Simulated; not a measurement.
# The 1T-NiO2 bilayer (AA) under a gate

Wanted: Fermi level and gate voltage of the 1T-NiO2 bilayer (AA) as it is charged.

Method: plane-wave DFT, PBE-D3(BJ), built-in PAW.

### Step 1. The structure

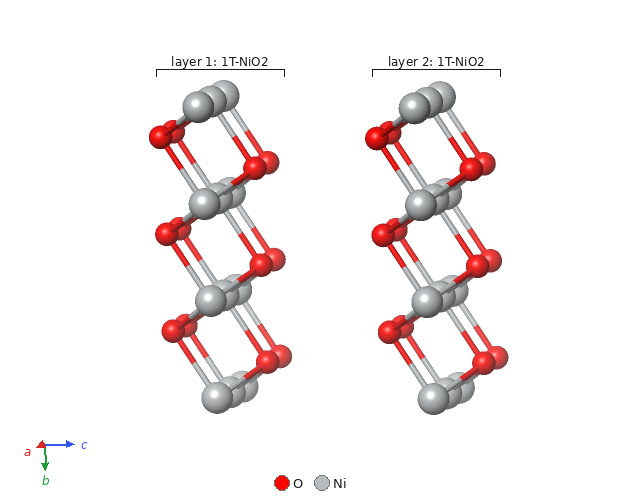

Start, viewed from the side, with the c axis across the page; oxygen red, nickel light grey. 2×3×1 cells are drawn. Some periodic images of atoms are drawn too.

The cell holds 6 atoms: 4 O and 2 Ni. Its edges and angles: a = 2.590 Å, b = 2.590 Å, c = 44.780 Å, α = 90.0°, β = 90.0°, γ = 120.0°. Regions: layer 1: 1T-NiO2, 3 atoms (2 O and 1 Ni); layer 2: 1T-NiO2, 3 atoms (2 O and 1 Ni). Vacuum lies along c.

### Step 2. Relaxation

The starting cell is a guess, so the in-plane lattice and the atoms are relaxed first, with the slab cut off from its images along the normal.

input.yaml

```yaml
crystal:
  lattice:
    - [2.589848, 0.0, 0.0]
    - [-1.294924, 2.2428741599, 0.0]
    - [0.0, 0.0, 44.7796383986]
  atoms:
    - { symbol: O, position: [0.6666666667, 0.3333333333, 0.4231834083] }
    - { symbol: Ni, position: [0.0, 0.0, 0.4454013099] }
    - { symbol: O, position: [0.3333333333, 0.6666666667, 0.4676192115] }
    - { symbol: O, position: [0.6666666667, 0.3333333333, 0.5323807885] }
    - { symbol: Ni, position: [0.0, 0.0, 0.5545986901] }
    - { symbol: O, position: [0.3333333333, 0.6666666667, 0.5768165917] }
  periodic: [true, true, false]
kpoints:
  mp_grid: { grid: [12, 12, 1] }
hamiltonian:
  xc: pbe
  dispersion: d3bj
scf:
  occupations: { method: fermi_dirac, width: 0.05 }
  convergence: { dr2_threshold: 1.0e-09 }
relax:
  f_tol: 0.004
  max_steps: 90
  cell: {}
output:
  write_potential: true
  write_density: true
  volumetric_format: npy
```

On the command line:

```console
$ dft run input.yaml --threads 4 --pin off --max-ram 12288MiB --backend cpu --events-out ev --progress --plain --runs-dir out
```

Numbers of over 12 decimals in the logs are rounded to 6 here.

What it wrote:

```text
Warning: relax.cell: scf.convergence.dr2_threshold = 1e-9 eV is looser than the 2.10583807038e-10 eV advised for a relaxation that steers and ends on the stress (1e-10 eV for each atom of the cell: 6, times the square of relax.cell.stress_2d_tol = 0.05 N/m over 16.9 Å (the atoms' height at the walk's start and 5 Å past either face), 2.962e-2 GPa, over a crystal's default 0.05). What an SCF threshold leaves in a stress goes as its square root, and in the free energy as the threshold itself, and one threshold admits the most on a small cell: [figures from the program's tests cut] Set scf.convergence.dr2_threshold to 2.10583807038e-10 eV or tighter. [rest of the remark cut]
Engine: dft, x86_64-unknown-linux-gnu
Pseudopotentials: kind: paw
Pseudopotential: O, paw, valence charge 6, recommended cutoff 420 eV (normal), O.paw
Pseudopotential: Ni, paw, valence charge 18, recommended cutoff 420 eV (normal), Ni.paw
Functional definition: PBE
  parameter kappa = 0.804
  parameter beta = 0.066725
  exchange = pbe_x(kappa = kappa, mu = beta*pi^2/3)
  correlation = pbe_c(beta = beta)
Crystal: 6 atoms, lattice volume = 260.112 Å³
Basis set: ecut = 420 eV, 5207 PW (Γ), exchange–correlation on 36×36×600 points (8 copies of the dense FFT grid, shifted against one another)
Bands: 36, of which v1, the nominal top of the filled ones, is band 30 counted from 1 (29 counted from 0)
Symmetry: 12 space group operations
Space group: P-3m1 (ITA 164), of the structure as read, at distance tolerance 6.4e-5 Å
k-points: 19 of 144
Non-local potential: O, projectors of the file, l = 0: 2, l = 1: 2, l = 2: 1
Non-local potential: Ni, projectors of the file, l = 0: 3, l = 1: 2, l = 2: 3, l = 3: 1
PAW form: soft (Blöchl's): semilocal exchange-correlation on the pseudo side does not see the compensation charge
PAW one-centre angular grid: O, 110 points (default); XC on 64 Gauss nodes
PAW one-centre angular grid: Ni, 590 points (default); XC on 64 Gauss nodes
Initial density: superposition of atomic densities (neutral atoms: chi_scale 0, normalization atom), corrected by the library's trained network
Initial wavefunctions: pseudopotential atomic-orbital guess
Functional: x = pbe(κ = 0.804, μ = 0.219515), c = pbe(β = 0.066725)
SCF iter   1: F=—  HF=-13943.043499 eV  |F-HF|=—  |Δ(HF+E_count)|=         —  Δρ=6.82e-3  dr2=8.29e-2  ethr=1.77e-3  ⟨swp⟩=15.1  Hψ=4981  notcnv=0
preconditioner: auto → Resta (q_TF=auto, 2.137 Å⁻¹)  ε∞=2.8  [insulator: Δε(μ)=1.622 eV  Ē_g=11.361 eV  σ=0.050 eV  W_gap=1.00  n_scr=30 (ndim 8)  ℏωp=15.3 eV  f_vac=0.785  D(μ)=0.00/eV (n_scr^D=0)  ε∞_Penn≈2.8  vacuum switching on, ρ_ref=9.4e-3 e/Å³]
SCF iter   2: F=—  HF=-13943.071358 eV  |F-HF|=—  |Δ(HF+E_count)|=   2.79e-2  Δρ=1.17e-2  dr2=3.32e-1  ethr=1.38e-4  ⟨swp⟩=4.3  Hψ=1980  notcnv=0  defer=10
SCF iter   3: F=—  HF=-13943.037588 eV  |F-HF|=—  |Δ(HF+E_count)|=   3.38e-2  Δρ=2.43e-3  dr2=2.00e-2  ethr=1.38e-4  ⟨swp⟩=3.5  Hψ=1520  notcnv=0  defer=10
SCF iter   4: F=—  HF=-13943.039687 eV  |F-HF|=—  |Δ(HF+E_count)|=   2.10e-3  Δρ=3.00e-3  dr2=3.35e-2  ethr=3.33e-5  ⟨swp⟩=3.1  Hψ=1263  notcnv=0  defer=10
SCF iter   5: F=—  HF=-13943.036841 eV  |F-HF|=—  |Δ(HF+E_count)|=   2.85e-3  Δρ=4.35e-4  dr2=2.75e-4  ethr=3.33e-5  ⟨swp⟩=2.6  Hψ=925  notcnv=0  defer=10
SCF iter   6: F=—  HF=-13943.037073 eV  |F-HF|=—  |Δ(HF+E_count)|=   2.32e-4  Δρ=4.59e-4  dr2=4.43e-4  ethr=4.58e-7  ⟨swp⟩=4.2  Hψ=1878  notcnv=0  defer=10
SCF iter   7: F=—  HF=-13943.037041 eV  |F-HF|=—  |Δ(HF+E_count)|=   3.25e-5  Δρ=5.26e-5  dr2=1.03e-5  ethr=4.58e-7  ⟨swp⟩=3.1  Hψ=1172  notcnv=0  defer=10
SCF iter   8: F=—  HF=-13943.037069 eV  |F-HF|=—  |Δ(HF+E_count)|=   2.84e-5  Δρ=3.29e-5  dr2=3.47e-6  ethr=1.71e-8  ⟨swp⟩=3.7  Hψ=1604  notcnv=0  defer=10
SCF iter   9: F=—  HF=-13943.036923 eV  |F-HF|=—  |Δ(HF+E_count)|=   1.46e-4  Δρ=8.87e-6  dr2=2.52e-7  ethr=5.79e-9  ⟨swp⟩=1.6  Hψ=861  notcnv=0  defer=10
SCF iter  10: F=—  HF=-13943.036923 eV  |F-HF|=—  |Δ(HF+E_count)|=   1.91e-7  Δρ=1.45e-6  dr2=2.72e-9  ethr=4.20e-10  ⟨swp⟩=3.3  Hψ=1540  notcnv=0  defer=10
SCF iter  11: F=—  HF=-13943.036923 eV  |F-HF|=—  |Δ(HF+E_count)|=   1.78e-9  Δρ=9.55e-7  dr2=1.34e-9  ethr=1.67e-12  ⟨swp⟩=13.9  Hψ=6444  notcnv=0
SCF iter  12: F=-13943.036923 eV  HF=-13943.036923 eV  |F-HF|=1.93e-10  |Δ(HF+E_count)|=  6.29e-10  Δρ=2.90e-7  dr2=1.92e-10  ethr=1.67e-12  ⟨swp⟩=11.2  Hψ=5108  notcnv=0
SCF 1 converged in 12 iterations: F = -13943.036923 eV  dr2 = 1.92e-10
  greatest PAW one-centre occupation: 1.000 electrons in one spin orbital (limit 2), on the Ni atom at site 4 (counted from 0), in its partial waves of l = 0
relax step   1: F+E_penalty+E_count = -13943.03692319 eV  Δ(F+E_penalty+E_count) = +0.000e0 eV  max|allowed force component| = 1.323e0 eV/Å  Δτ_max = 0.0000 Å  P = +47.421 N/m  Ω = 260.112 Å³  fix = [c, alpha, beta]  reactions: c +0.000 N/m  (12 SCF iters, accepted)
Crystal: 6 atoms, lattice volume = 278.592 Å³
Basis set: ecut = 420 eV, 5531 PW (Γ), exchange–correlation on 36×36×600 points (8 copies of the dense FFT grid, shifted against one another)
Initial density: handed on by an earlier stage of this run
Initial wavefunctions: those handed on with the density
iter 1 solved again at ethr=1.09e-3 eV; its pass at ethr=3.10e-3 eV (dr2=6.52e-1 eV) is discarded
SCF iter   1: F=—  HF=-13943.348760 eV  |F-HF|=—  |Δ(HF+E_count)|=         —  Δρ=3.48e-2  dr2=6.47e-1  ethr=1.09e-3  ⟨swp⟩=1.9  Hψ=4922  notcnv=0
preconditioner: auto → Resta (q_TF=auto, 2.112 Å⁻¹)  ε∞=2.8  [insulator: Δε(μ)=1.351 eV  Ē_g=10.920 eV  σ=0.050 eV  W_gap=1.00  n_scr=30 (ndim 8)  ℏωp=14.8 eV  f_vac=0.796  D(μ)=0.00/eV (n_scr^D=0)  ε∞_Penn≈2.8  vacuum switching on, ρ_ref=8.6e-3 e/Å³]
SCF iter   2: F=—  HF=-13943.863552 eV  |F-HF|=—  |Δ(HF+E_count)|=   5.15e-1  Δρ=2.57e-2  dr2=2.06e0  ethr=1.08e-3  ⟨swp⟩=3.6  Hψ=1407  notcnv=0  defer=2  recentre
SCF iter   3: F=—  HF=-13943.682929 eV  |F-HF|=—  |Δ(HF+E_count)|=   1.81e-1  Δρ=2.28e-2  dr2=5.45e-1  ethr=1.08e-3  ⟨swp⟩=4.4  Hψ=1602  notcnv=0  defer=4
SCF iter   4: F=—  HF=-13943.765536 eV  |F-HF|=—  |Δ(HF+E_count)|=   8.26e-2  Δρ=1.23e-2  dr2=5.30e-2  ethr=9.08e-4  ⟨swp⟩=2.3  Hψ=977  notcnv=0  defer=4
SCF iter   5: F=—  HF=-13943.831992 eV  |F-HF|=—  |Δ(HF+E_count)|=   6.65e-2  Δρ=1.63e-3  dr2=4.52e-3  ethr=8.84e-5  ⟨swp⟩=5.0  Hψ=1837  notcnv=0  defer=4
SCF iter   6: F=—  HF=-13943.831522 eV  |F-HF|=—  |Δ(HF+E_count)|=   4.70e-4  Δρ=6.68e-4  dr2=1.93e-3  ethr=7.53e-6  ⟨swp⟩=3.1  Hψ=1454  notcnv=0  defer=4
[...]
relax step   7: F+E_penalty+E_count = -13944.12546885 eV  Δ(F+E_penalty+E_count) = -1.332e-4 eV  max|allowed force component| = 6.399e-4 eV/Å  Δτ_max = 0.0063 Å  P = -0.000 N/m  Ω = 300.706 Å³  energy of the carried Pulay correction = -4.825e-2 eV  fix = [c, alpha, beta]  reactions: c -0.000 N/m  (10 SCF iters, accepted)
relax step   8: F+E_penalty+E_count = -13944.25773066 eV  Δ(F+E_penalty+E_count) = -1.323e-1 eV  max|allowed force component| = 1.127e-2 eV/Å  Δτ_max = 0.0000 Å  P = +3.653 N/m  Ω = 300.706 Å³  fix = [c, alpha, beta]  reactions: c +0.000 N/m  stress off target by 3.65e0 N/m on what of the cell is left free  SCF on the basis re-selected at this cell (its energy is not comparable with the rows above)  (11 SCF iters)
relax step   9: F+E_penalty+E_count = -13944.26602891 eV  Δ(F+E_penalty+E_count) = -8.298e-3 eV  max|allowed force component| = 7.890e-3 eV/Å  Δτ_max = 0.0261 Å  P = +0.792 N/m  Ω = 305.333 Å³  energy of the carried Pulay correction = -5.614e-3 eV  fix = [c, alpha, beta]  reactions: c +0.000 N/m  (13 SCF iters, accepted)
relax step  10: F+E_penalty+E_count = -13944.26502052 eV  Δ(F+E_penalty+E_count) = +1.008e-3 eV  max|allowed force component| = 1.581e-2 eV/Å  Δτ_max = 0.0031 Å  P = -0.087 N/m  Ω = 306.587 Å³  energy of the carried Pulay correction = -7.258e-3 eV  fix = [c, alpha, beta]  reactions: c -0.000 N/m  (9 SCF iters, accepted)
relax step  11: F+E_penalty+E_count = -13944.26503494 eV  Δ(F+E_penalty+E_count) = -1.442e-5 eV  max|allowed force component| = 1.577e-4 eV/Å  Δτ_max = 0.0032 Å  P = -0.000 N/m  Ω = 306.597 Å³  energy of the carried Pulay correction = -7.272e-3 eV  fix = [c, alpha, beta]  reactions: c -0.000 N/m  (10 SCF iters, accepted)
relax step  12: F+E_penalty+E_count = -13944.27246413 eV  Δ(F+E_penalty+E_count) = -7.429e-3 eV  max|allowed force component| = 1.092e-4 eV/Å  Δτ_max = 0.0000 Å  P = +0.063 N/m  Ω = 306.597 Å³  fix = [c, alpha, beta]  reactions: c +0.000 N/m  stress off target by 6.33e-2 N/m on what of the cell is left free  SCF on the basis re-selected at this cell (its energy is not comparable with the rows above)  (8 SCF iters)
relax step  13: F+E_penalty+E_count = -13944.27235213 eV  Δ(F+E_penalty+E_count) = +1.120e-4 eV  max|allowed force component| = 4.944e-5 eV/Å  Δτ_max = 0.0002 Å  P = +0.001 N/m  Ω = 306.702 Å³  energy of the carried Pulay correction = -1.167e-4 eV  fix = [c, alpha, beta]  reactions: c +0.000 N/m  (7 SCF iters, accepted)
iter 1 solved again at ethr=1.00e-7 eV; its pass at ethr=3.10e-3 eV (dr2=6.01e-5 eV) is discarded
SCF iter   1: F=—  HF=-13944.272530 eV  |F-HF|=—  |Δ(HF+E_count)|=         —  Δρ=1.81e-6  dr2=2.65e-9  ethr=1.00e-7  ⟨swp⟩=6.4  Hψ=7729  notcnv=0
eigensolver tolerance schedule: the retry pair's looser diagonalisation over-reported the residual by 22670.76 of it (diagonalisation noise at 2.74 of the residual, at the tolerance the schedule requests for it); recorded, not acted on — ethr = c·dr2/N_el stays at c = 1.0e-1
preconditioner: auto → Resta (q_TF=auto, 2.079 Å⁻¹)  ε∞=2.8  [insulator: Δε(μ)=1.069 eV  Ē_g=10.349 eV  σ=0.050 eV  W_gap=1.00  n_scr=28 (ndim 8)  ℏωp=14.1 eV  f_vac=0.797  D(μ)=0.00/eV (n_scr^D=0)  ε∞_Penn≈2.8  vacuum switching on, ρ_ref=7.8e-3 e/Å³]
SCF iter   2: F=—  HF=-13944.272446 eV  |F-HF|=—  |Δ(HF+E_count)|=   8.48e-5  Δρ=1.51e-6  dr2=6.00e-9  ethr=4.42e-12  ⟨swp⟩=6.6  Hψ=3123  notcnv=0
SCF iter   3: F=—  HF=-13944.272446 eV  |F-HF|=—  |Δ(HF+E_count)|=  9.46e-11  Δρ=1.21e-6  dr2=4.38e-9  ethr=4.42e-12  ⟨swp⟩=2.6  Hψ=1159  notcnv=0
SCF iter   4: F=-13944.272446 eV  HF=-13944.272446 eV  |F-HF|=7.37e-10  |Δ(HF+E_count)|=  1.46e-10  Δρ=4.71e-7  dr2=3.41e-10  ethr=1.67e-12  ⟨swp⟩=17.1  Hψ=6041  notcnv=0
SCF 14 converged in 4 iterations: F = -13944.272446 eV  dr2 = 3.41e-10
relax step  14: F+E_penalty+E_count = -13944.27244554 eV  Δ(F+E_penalty+E_count) = -9.340e-5 eV  max|allowed force component| = 3.984e-5 eV/Å  Δτ_max = 0.0000 Å  P = +0.002 N/m  Ω = 306.702 Å³  fix = [c, alpha, beta]  reactions: c +0.000 N/m  stress off target by 2.07e-3 N/m on what of the cell is left free  SCF on the basis re-selected at this cell (its energy is not comparable with the rows above)  (4 SCF iters)
basis re-selected at this cell: Δ(F+E_penalty+E_count) = -9.340e-5 eV, ΔP = +0.001 N/m vs the last step (what re-selecting the basis moved, of the pressure what is left beyond the Pulay correction that the steps carried, after the strain that the cell walked since its last selection, with what the two solves' SCF thresholds leave and, on support functions, any second-order correction that the steps lacked; it is no m [...]
WARN: The output density's exchange-correlation potential varies sharply where the density is thin. Do not read a vacuum level from v_tot or v_xc, or from such a field of the output density. On a cell that repeats whose density bears no net charge and no dipole along the vacuum's axis use v_es (v_loc + v_h of the components); under efield.dipole_correction with no amplitude use v_es + v_field, which holds any externa [...]
SCF converged after 4 iterations
Free energy (F): -13944.272446 eV
Harris-Foulkes:  -13944.272446 eV  (|F-HF|=7.37e-10)
Internal energy: -13944.272440 eV  (E = F + TS)
E sigma→0 (E₀):  -13944.272443 eV
Entropy (-TS):   -0.000005 eV (-0.001 meV/atom)
Fermi energy:    -7.419576 eV
--- Per-component energies (eV) ---
  E_band       = -1918.857139
  E_kinetic    = 1246.616564
  E_local      = -415514.098195  (includes V_loc(G=0)·N_el)
  E_nonlocal   = 1444.158183
  E_hartree    = 206323.502722
  E_xc         = -461.873683
  E_vxc        = -591.517922  (∫ρ·V_xc dr)
  E_paw        = -3868.303641  (= ΣΔE_a)
  E_vpaw       = -1151.031806  (= ΣTr[D̂ρ^β])
  E_aug_tail   = 0.009596  (compensation charges beyond the density's cutoff)
  E_ewald      = 196886.494130
  E_disp       = -0.778116  (pairwise vdW)
  E_smearing   = -0.000005  (= −TS)
  E_closure    = 0.000000  (closes the sum)
  Σ components = -13944.272446   (vs F -13944.272446, Δ=0.00e0)
--- Forces (eV/Å), atoms counted from 1 ---
  atom   1  O      0.00000000     0.00000000    -0.00001035
  atom   2  Ni     0.00000000    -0.00000000    -0.00000562
  atom   3  O      0.00000000    -0.00000000     0.00003984
  atom   4  O      0.00000000     0.00000000    -0.00003984
  atom   5  Ni     0.00000000     0.00000000     0.00000562
  atom   6  O      0.00000000    -0.00000000     0.00001035
  max |Σ_I F_I| component: 9.11e-18 eV/Å
--- 2D stress c σ (N/m, compression-positive) ---
        0.002067      -0.000000      -0.000000
        0.000000       0.002067      -0.000000
       -0.000000      -0.000000       0.000000
  P = ½ c Tr σ = 0.0021 N/m
--- Band table (eV; the first three rows and the last of 19) ---
  k-point 0: bands = [... 26 lower, -9.0060, -8.9500, -8.2584, -8.0623, -5.7175, -5.7175, -5.6879, -5.6879, ... 2 higher]
  k-point 1: bands = [... 26 lower, -8.8734, -8.8264, -8.1985, -7.9824, -5.9377, -5.9206, -5.7711, -5.7381, ... 2 higher]
  k-point 2: bands = [... 26 lower, -8.7136, -8.6057, -8.2044, -7.9854, -6.4682, -6.4054, -5.8805, -5.8405, ... 2 higher]
  k-point 18: bands = [... 26 lower, -8.7618, -8.7618, -8.6966, -8.6966, -6.5360, -6.5360, -6.3565, -6.3565, ... 2 higher]
  the weakly bound empty levels are not read free of the cell's end (no_gap_told)
--- Relaxed structure (11 steps of the walk, 11 accepted, 3 SCFs on fresh bases) ---
  F+E_penalty+E_count = -13944.27244554 eV   max|allowed force component| = 3.984e-5 eV/Å   (the final SCF, on the basis selected at the relaxed cell)
  cell:  # Å, volume = 306.7020 Å³
    - [2.812242, 0.0, 0]
    - [-1.406121, 2.435473, 0]
    - [0, 0, 44.7796383986]
  atoms:
    - { symbol: O, position: [0.666667, 0.333333, 0.429056] }
    - { symbol: Ni, position: [6.10924630426922e-18, 0, 0.450175] }
    - { symbol: O, position: [0.333333, 0.666667, 0.471214] }
    - { symbol: O, position: [0.666667, 0.333333, 0.528786] }
    - { symbol: Ni, position: [-6.109246304269219e-18, 0, 0.549825] }
    - { symbol: O, position: [0.333333, 0.666667, 0.570944] }
```

It took 29 s on 4 threads of Intel Xeon Gold 6455B (Sapphire Rapids), shared host; peak memory 0.83 GiB; 1.8 min of CPU time.

This run has no spin polarisation, although Ni can carry a moment.

The steps of the relaxation:

```csv
step,energy less that of the first step (eV),largest force component (eV/Å),volume (Å³)
1,0.0000,1.3232,260.11
2,-0.7944,0.6941,278.59
3,-1.0837,0.1978,298.10
4,-1.0846,0.1304,297.47
5,-1.0886,0.0061,300.55
6,-1.0884,0.0077,300.78
7,-1.0885,0.0006,300.71
8*,-1.2208,0.0113,300.71
9,-1.2291,0.0079,305.33
10,-1.2281,0.0158,306.59
11,-1.2281,0.0002,306.60
12*,-1.2355,0.0001,306.60
13,-1.2354,0.0000,306.70
14*,-1.2355,0.0000,306.70
```

Relaxation steps marked * repeat the geometry before them on a plane-wave basis chosen anew for their cell, so energy and pressure can jump there.

The run keeps the 12 symmetry operations that it works with, so distortions that break them were not tested.

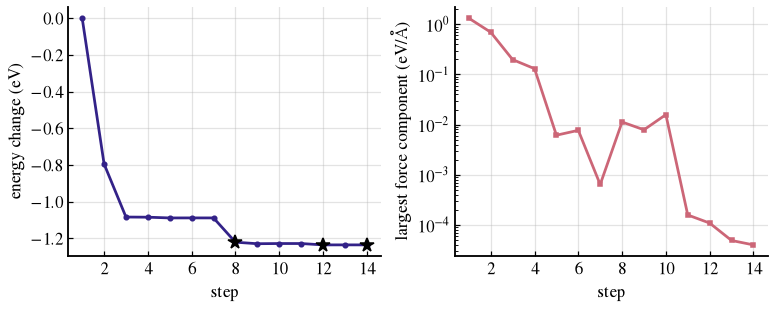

Energy and largest force along the relaxation. Stars mark steps on a basis chosen anew.

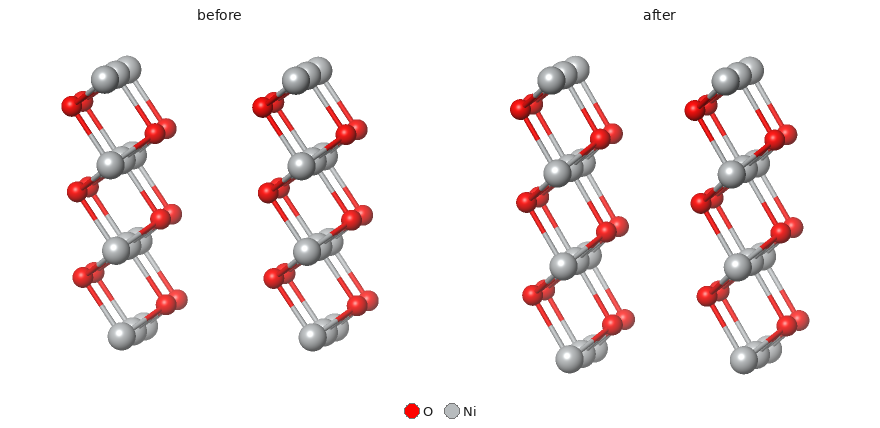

The structure before and after the relaxation, drawn at the same scale.

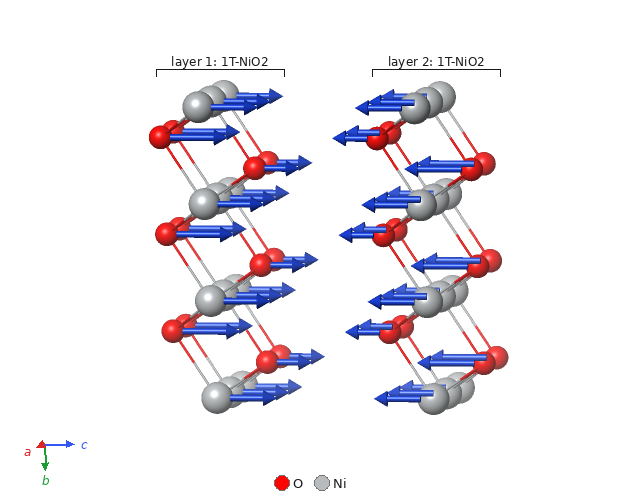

Displacements in the relaxation, exaggerated, measured against the changing cell; the longest in the cell stands for 0.26 Å. 2×3×1 cells are drawn. Some periodic images of atoms are drawn too.

```csv
cell as run,before,after,change
a (Å),2.590,2.812,+8.6 %
b (Å),2.590,2.812,+8.6 %
```

The atoms that moved most (Å, along periodic axes as changes of fractional coordinates times the final cell, across vacuum about the mean position):

```csv
atom,dx,dy,dz,length
O1,0.000,0.000,0.263,0.263
O6,0.000,0.000,-0.263,0.263
Ni5,0.000,0.000,-0.214,0.214
Ni2,0.000,0.000,0.214,0.214
O3,0.000,0.000,0.161,0.161
O4,0.000,0.000,-0.161,0.161
```

Final coordinates:

```cif
data_structure
_symmetry_space_group_name_H-M 'P 1'
_symmetry_Int_Tables_number 1
_cell_length_a 2.8122
_cell_length_b 2.8122
_cell_length_c 44.7796
_cell_angle_alpha 90.000
_cell_angle_beta 90.000
_cell_angle_gamma 120.000
_cell_volume 306.70
loop_
_atom_site_label
_atom_site_type_symbol
_atom_site_fract_x
_atom_site_fract_y
_atom_site_fract_z
_atom_site_occupancy
O1 O 0.66667 0.33333 0.42906 1
Ni2 Ni 0.00000 0.00000 0.45018 1
O3 O 0.33333 0.66667 0.47121 1
O4 O 0.66667 0.33333 0.52879 1
Ni5 Ni 0.00000 0.00000 0.54982 1
O6 O 0.33333 0.66667 0.57094 1
```

The lattice constant a goes from 2.590 to 2.812 Å.

[end of part 1 of 3]

[Logs are printed without paths, hosts, clocks, repeated set-up lines and the standing remarks that a program may print on its own settings, such as how far it seeks lower states.]

[Hosts, paths, dates, database ids (printed as entryN), source tags and the programs' standing remarks are cut or masked in the printed files.]

[Maps of the electrostatic potential energy from the program leave out the sawtooth potential of an applied field or a dipole correction, so their vacuum need not be flat; planar profiles and work functions include it.]
